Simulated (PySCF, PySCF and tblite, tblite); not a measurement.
**C5H11GeN: a path driven as pyramidal inversion, and NMR exchange**

How fast is pyramidal inversion in C5H11GeN (`C=C[C@@]1([GeH2][CH3])CN1`), and when do the exchanging lines merge?

Programs: PySCF 2.14.0 with density-fitted response routines of our own, and tblite 0.8.0. All values are computed, except where a source is named. Atoms count from 0 throughout.

### Step 1. The molecule as given

18 atoms, charge 0, multiplicity 1; geometry from: force field or distance geometry start.

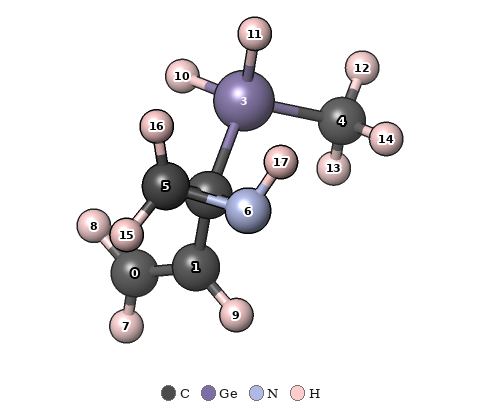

The starting geometry (carbon dark grey, germanium purple, nitrogen light blue, hydrogen pink), atoms numbered.

### Step 2. GFN2-xTB relaxation, start minimum

Job settings and geometry (Å):

```
{"job": {"xc": "GFN2-xTB", "basis": "xTB", "kind": "relax"}, "charge": 0, "multiplicity": 1}
C      2.197700     0.702000    -0.958200
C      1.274500     1.000500    -0.035000
C      0.416400    -0.075900     0.565700
Ge    -1.007500    -0.864800    -0.541500
C     -2.232800     0.522600    -1.096800
C      0.964000    -0.875100     1.641400
N      0.020900     0.220100     1.952800
H      2.812300     1.496300    -1.374500
H      2.329000    -0.318400    -1.303500
H      1.152900     2.023700     0.304200
H     -0.374600    -1.544800    -1.778800
H     -1.783700    -1.935400     0.293900
H     -3.039000     0.081300    -1.718200
H     -1.672800     1.280200    -1.698800
H     -2.683200     1.016900    -0.210400
H      1.997400    -0.620100     1.982900
H      0.530700    -1.881400     1.802200
H     -0.911000    -0.221400     2.160900
```

Command:

```
$ OMP_NUM_THREADS=1 python ens_run.py task.json out
```

One launch serves the whole session.

Log:

```text
step      E/eV     max force
  0    -573.27051    1.552
  1    -573.41952    0.825
  2    -573.46948    0.701
  3    -573.49120    0.549
  4    -573.51892    0.459
  5    -573.52878    0.224
  6    -573.53476    0.230
  7    -573.54105    0.225
  8    -573.54566    0.204
  9    -573.54869    0.135
 10    -573.55045    0.095
 11    -573.55168    0.120
 12    -573.55264    0.085
 13    -573.55330    0.063
 14    -573.55369    0.043
 15    -573.55397    0.052
 16    -573.55427    0.048
 17    -573.55466    0.068
 18    -573.55509    0.065
 19    -573.55550    0.065
 20    -573.55589    0.065
 21    -573.55629    0.048
 22    -573.55671    0.063
 23    -573.55712    0.060
 24    -573.55753    0.051
 25    -573.55798    0.052
 26    -573.55851    0.053
 27    -573.55906    0.062
 28    -573.55951    0.061
 29    -573.55984    0.047
 30    -573.56013    0.049
 31    -573.56044    0.043
 32    -573.56073    0.039
 33    -573.56093    0.030
 34    -573.56107    0.025
 35    -573.56119    0.028
 36    -573.56132    0.030
 37    -573.56145    0.032
 38    -573.56161    0.041
 39    -573.56181    0.045
 40    -573.56205    0.044
 41    -573.56233    0.053
 42    -573.56264    0.050
 43    -573.56297    0.064
 44    -573.56333    0.068
 45    -573.56370    0.050
 46    -573.56404    0.042
 47    -573.56437    0.044
 48    -573.56478    0.053
 49    -573.56530    0.067
 50    -573.56590    0.076
 51    -573.56655    0.071
 52    -573.56721    0.068
 53    -573.56789    0.069
 54    -573.56833    0.117
 55    -573.56926    0.110
 56    -573.57006    0.096
 57    -573.57147    0.189
 58    -573.57268    0.118
 59    -573.57387    0.063
 60    -573.57527    0.163
 61    -573.57646    0.114
 62    -573.57868    0.103
 63    -573.58086    0.097
 64    -573.58428    0.138
 65    -573.58619    0.190
 66    -573.58881    0.201
 67    -573.58992    0.237
 68    -573.59127    0.114
 69    -573.59223    0.109
 70    -573.59445    0.140
 71    -573.59620    0.114
 72    -573.59827    0.087
 73    -573.59904    0.220
 74    -573.60094    0.093
 75    -573.60233    0.086
 76    -573.60580    0.118
 77    -573.60697    0.098
 78    -573.60857    0.093
 79    -573.61005    0.089
 80    -573.61104    0.157
 81    -573.61210    0.136
 82    -573.61298    0.071
 83    -573.61381    0.056
 84    -573.61446    0.062
 85    -573.61540    0.095
 86    -573.61613    0.079
 87    -573.61664    0.053
 88    -573.61689    0.036
 89    -573.61706    0.029
 90    -573.61726    0.039
 91    -573.61745    0.038
 92    -573.61756    0.025
 93    -573.61761    0.013
 94    -573.61765    0.014
 95    -573.61770    0.018
 96    -573.61776    0.021
 97    -573.61780    0.015
 98    -573.61786    0.018
 99    -573.61792    0.021
100    -573.61799    0.016
101    -573.61804    0.020
102    -573.61808    0.016
103    -573.61813    0.017
104    -573.61819    0.023
105    -573.61828    0.019
106    -573.61836    0.018
107    -573.61845    0.019
108    -573.61852    0.020
109    -573.61859    0.020
110    -573.61865    0.018
111    -573.61870    0.017
112    -573.61877    0.023
113    -573.61884    0.026
114    -573.61891    0.025
115    -573.61897    0.016
116    -573.61903    0.017
117    -573.61910    0.024
118    -573.61920    0.034
119    -573.61931    0.031
120    -573.61943    0.029
121    -573.61958    0.032
122    -573.61977    0.040
123    -573.61999    0.051
124    -573.62022    0.052
125    -573.62042    0.035
126    -573.62059    0.024
127    -573.62072    0.026
128    -573.62081    0.028
129    -573.62089    0.020
130    -573.62093    0.011
131    -573.62095    0.009
132    -573.62097    0.008
133    -573.62098    0.008
134    -573.62100    0.008
135    -573.62101    0.008
136    -573.62103    0.009
137    -573.62104    0.013
138    -573.62106    0.015
139    -573.62108    0.013
140    -573.62110    0.008
141    -573.62111    0.009
142    -573.62111    0.006
143    -573.62112    0.004
144    -573.62112    0.003
```

The energy fell by 0.351 eV, and the atoms moved 0.52 Å (root mean square).

### Step 3. Relaxed scan, inversion

Job settings and geometry (Å):

```
{"job": {"xc": "GFN2-xTB", "basis": "xTB", "coordinate": [["t", [17, 5, 2, 6], 0.3333333333333333], ["t", [5, 2, 17, 6], 0.3333333333333333], ["t", [2, 17, 5, 6], 0.3333333333333333]], "kind": "drive"}, "charge": 0, "multiplicity": 1}
C      1.696470     0.984369    -1.156511
C      1.427281     0.876606     0.132277
C      0.464459    -0.087318     0.696378
Ge    -0.900386    -0.895859    -0.493770
C     -2.038972     0.463498    -1.345141
C      0.932156    -0.915169     1.845507
N      0.069099     0.206350     2.066570
H      2.417598     1.689784    -1.531970
H      1.210484     0.356566    -1.889338
H      1.922427     1.503105     0.862741
H     -0.285789    -1.822821    -1.514003
H     -1.740949    -1.777896     0.407137
H     -2.837168    -0.000733    -1.917516
H     -1.457375     1.091305    -2.014170
H     -2.487622     1.103312    -0.589168
H      1.946414    -0.787082     2.201251
H      0.544294    -1.924963     1.948508
H     -0.891180    -0.056737     2.279561
```

Log:

```text
point  coordinate     E/eV
  0     41.100     -573.46864
  1     27.600     -573.18243
  2     13.600     -573.01914
  3     -0.100     -572.97635
  4    -13.800     -573.03574
  5    -27.900     -573.22263
  6    -41.400     -573.53576
  7    -50.800     -573.69412
```

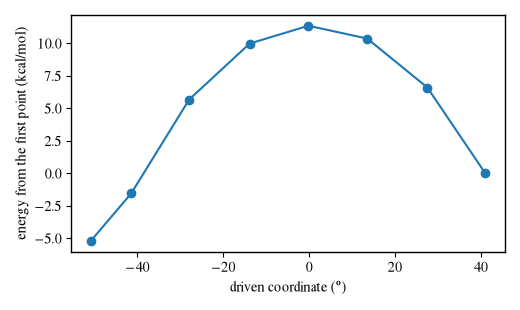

Energy along the scan.

### Step 4. Nudged elastic band, leg 1

Changed since step 3:

```diff
@@ -1,2 +1,2 @@
-{"job": {"xc": "GFN2-xTB", "basis": "xTB", "coordinate": [["t", [17, 5, 2, 6], 0.3333333333333333], ["t", [5, 2, 17, 6], 0.3333333333333333], ["t", [2, 17, 5, 6], 0.3333333333333333]], "kind": "drive"}, "charge": 0, "multiplicity": 1}
+{"job": {"xc": "GFN2-xTB", "basis": "xTB", "kind": "neb"}, "charge": 0, "multiplicity": 1}
 C      1.696470     0.984369    -1.156511
```

Log:

```text
image   E - E0 / eV
  0       0.0000
  1       0.1048
  2       0.6446
  3       0.2933
  4      -0.0415
  5      -0.0769
  6      -0.0801
```

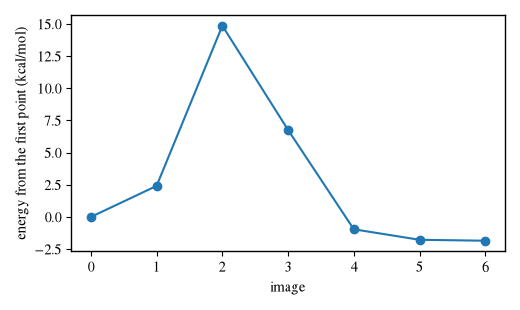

Energy along the band.

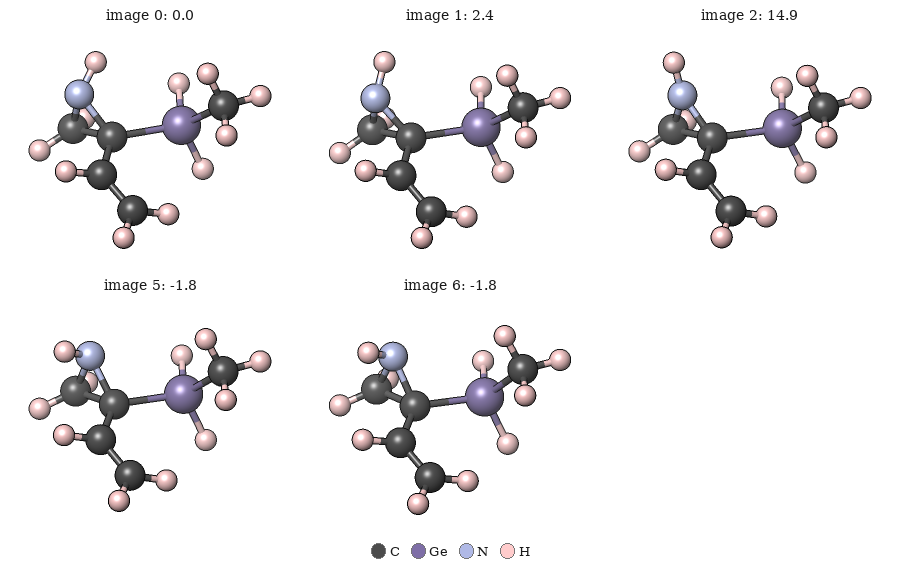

Images along the band, with energies in kcal/mol.

### Step 5. Saddle search, leg 1

Job settings and geometry (Å):

```
{"job": {"xc": "GFN2-xTB", "basis": "xTB", "kind": "saddle"}, "charge": 0, "multiplicity": 1}
C      1.687272     1.000735    -1.129048
C      1.387088     0.874485     0.151373
C      0.433761    -0.121537     0.686818
Ge    -0.894124    -0.951169    -0.550621
C     -2.039282     0.427223    -1.370497
C      0.903566    -0.981132     1.841464
N     -0.006737     0.058016     2.012066
H      2.390032     1.735518    -1.484087
H      1.244458     0.357804    -1.875423
H      1.841528     1.520734     0.893509
H     -0.295973    -1.825025    -1.629789
H     -1.744183    -1.870983     0.289626
H     -2.844488    -0.019844    -1.946473
H     -1.461773     1.067579    -2.031353
H     -2.479634     1.052661    -0.598313
H      1.923482    -0.860300     2.206286
H      0.540264    -2.009622     1.885069
H     -0.585254     0.544855     2.649393
```

Log:

```text
step      E/eV     max force
  0    -572.97647   0.0664
  1    -572.97791   0.0601
  2    -572.97807   0.0104
  3    -572.97807   0.0343
  4    -572.97812   0.0102
  5    -572.97813   0.0102
  6    -572.97814   0.0000
lowest wavenumbers (cm-1): -955.2 52.1 91.7 106.5 114.1 171.6
```

Point group C1; 1 imaginary mode, 955i cm⁻¹, carried by H17, N6. Steps downhill from it reached both ends.

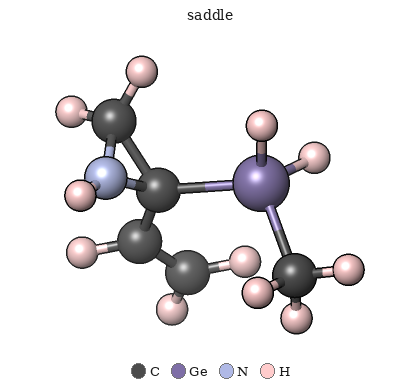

The saddle point.

### Step 6. Shieldings, start: PBE0/pcSseg-1

Job settings and geometry (Å):

```
{"job": {"kind": "nmr", "xc": "PBE0", "basis": "pcSseg-1", "pop": false}, "charge": 0, "multiplicity": 1}
C      1.696470     0.984369    -1.156511
C      1.427281     0.876606     0.132277
C      0.464459    -0.087318     0.696378
Ge    -0.900386    -0.895859    -0.493770
C     -2.038972     0.463498    -1.345141
C      0.932156    -0.915169     1.845507
N      0.069099     0.206350     2.066570
H      2.417598     1.689784    -1.531970
H      1.210484     0.356566    -1.889338
H      1.922427     1.503105     0.862741
H     -0.285789    -1.822821    -1.514003
H     -1.740949    -1.777896     0.407137
H     -2.837168    -0.000733    -1.917516
H     -1.457375     1.091305    -2.014170
H     -2.487622     1.103312    -0.589168
H      1.946414    -0.787082     2.201251
H      0.544294    -1.924963     1.948508
H     -0.891180    -0.056737     2.279561
```

Log:

```text
coarse grid: 65632 points
cycle   1  E = -2327.9353271567  dE =  1.528e-01  |g| = 9.332e-01  |ddm| = 3.915e+00
cycle   2  E = -2327.9084674901  dE =  2.686e-02  |g| = 9.577e-01  |ddm| = 1.100e+00
cycle   3  E = -2328.0190942104  dE = -1.106e-01  |g| = 1.016e-01  |ddm| = 6.782e-01
cycle   4  E = -2328.0205585408  dE = -1.464e-03  |g| = 4.718e-02  |ddm| = 1.112e-01
cycle   5  E = -2328.0210387664  dE = -4.802e-04  |g| = 7.757e-03  |ddm| = 4.538e-02
cycle   6  E = -2328.0210509331  dE = -1.217e-05  |g| = 3.033e-03  |ddm| = 9.633e-03
cycle   7  E = -2328.0210531472  dE = -2.214e-06  |g| = 8.972e-04  |ddm| = 3.397e-03
final grid: 139168 points
cycle   8  E = -2328.0210515754  dE =  2.420e-07  |g| = 1.491e-03  |ddm| = 3.826e-03
cycle   9  E = -2328.0210503845  dE =  1.191e-06  |g| = 2.641e-03  |ddm| = 3.591e-03
cycle  10  E = -2328.0210521244  dE = -1.740e-06  |g| = 1.072e-04  |ddm| = 2.334e-03
cycle  11  E = -2328.0210521269  dE = -2.455e-09  |g| = 2.388e-05  |ddm| = 1.115e-04
cycle  12  E = -2328.0210521269  dE = -8.049e-11  |g| = 5.157e-06  |ddm| = 2.448e-05
converged SCF energy = -2328.0210521269

GIAO shielding tensors (ppm)
atom      isotropic    diamagn.    paramagn.     s11        s22        s33       span
  0 C       65.751     258.617    -192.865    -47.991     83.730    161.515    209.506
  1 C       30.701     249.667    -218.966    -85.127     45.740    131.490    216.618
  2 C      156.123     252.543     -96.419    112.473    140.535    215.362    102.888
  3 Ge    1436.626    2755.674   -1319.049   1315.594   1421.336   1572.947    257.353
  4 C      194.360     250.596     -56.236    189.052    194.626    199.403     10.351
  5 C      156.893     254.152     -97.259    125.864    152.364    192.452     66.588
  6 N      221.402     319.385     -97.983    133.308    246.719    284.180    150.873
  7 H       26.317      29.424      -3.107     23.516     25.028     30.406      6.890
  8 H       26.266      34.371      -8.105     22.240     24.816     31.744      9.504
  9 H       25.894      31.705      -5.811     23.487     24.128     30.068      6.581
 10 H       26.929      30.178      -3.250     20.679     21.787     38.320     17.641
 11 H       28.557      30.731      -2.174     21.424     24.547     39.700     18.276
 12 H       31.513      28.478       3.036     26.007     27.669     40.864     14.857
 13 H       31.038      31.028       0.010     25.108     29.394     38.613     13.505
 14 H       31.326      30.892       0.435     25.648     29.190     39.140     13.492
 15 H       30.276      31.289      -1.013     24.154     27.027     39.647     15.493
 16 H       29.783      32.150      -2.367     23.725     28.768     36.856     13.131
 17 H       31.274      33.724      -2.450     23.418     28.061     42.343     18.925
```

It took 34 s on 1 thread of Arm Neoverse V1, shared host; peak memory 0.93 GiB.

In short: HOMO -6.98 eV, LUMO 0.24 eV; dipole 1.10 D.

(Continued in part 2 of 2.)
